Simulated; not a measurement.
# Where the states of glassy 50SiO₂-43CaO-7P₂O₅ (mol %) lie

Glassy 50SiO₂-43CaO-7P₂O₅ (mol %). The cell has 85 atoms. It was melted and quenched with a classical force field, then relaxed with the functional used here. A PBE calculation by the program (a plane-wave cutoff of 420 eV and the Γ point alone). The curves show what each element contributes.

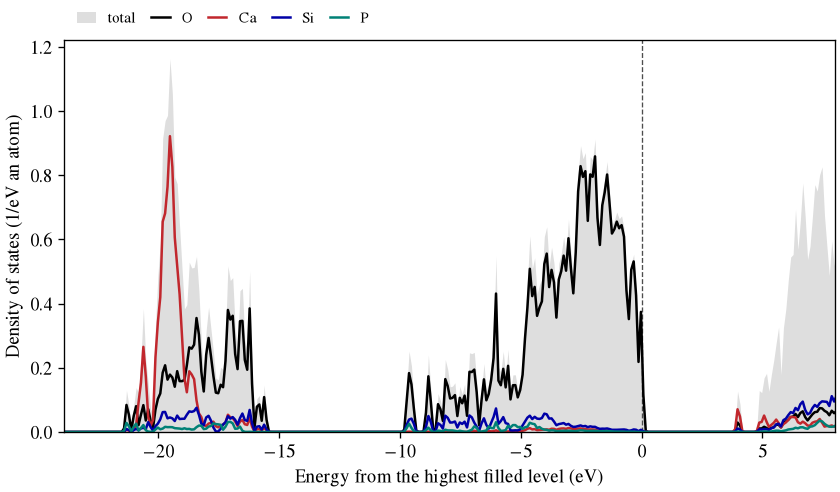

The gap between the highest filled and the lowest empty level is 4.0 eV. Only the Γ point was run; other k-points may narrow this a little. The uppermost 1.5 eV of filled states are almost all O p. The coloured curves come from projections on atomic orbitals, which miss part of the empty states. The lone peak at 4.0 eV is a single level: the Γ point catches only the bottom of that band, and more k-points would fill the empty stretch above it. PBE as a rule gives too small a gap. Another cell of the same composition would give somewhat different levels, above all at the edges of the gap, where single levels can stand apart from the rest.

Measured cost: 17 s on 4 threads of Arm Neoverse V2, shared host (SCF and DOS, PBE, Ca13Si15P4O53, 85 atoms, k-mesh 1×1×1, cutoff 420 eV).
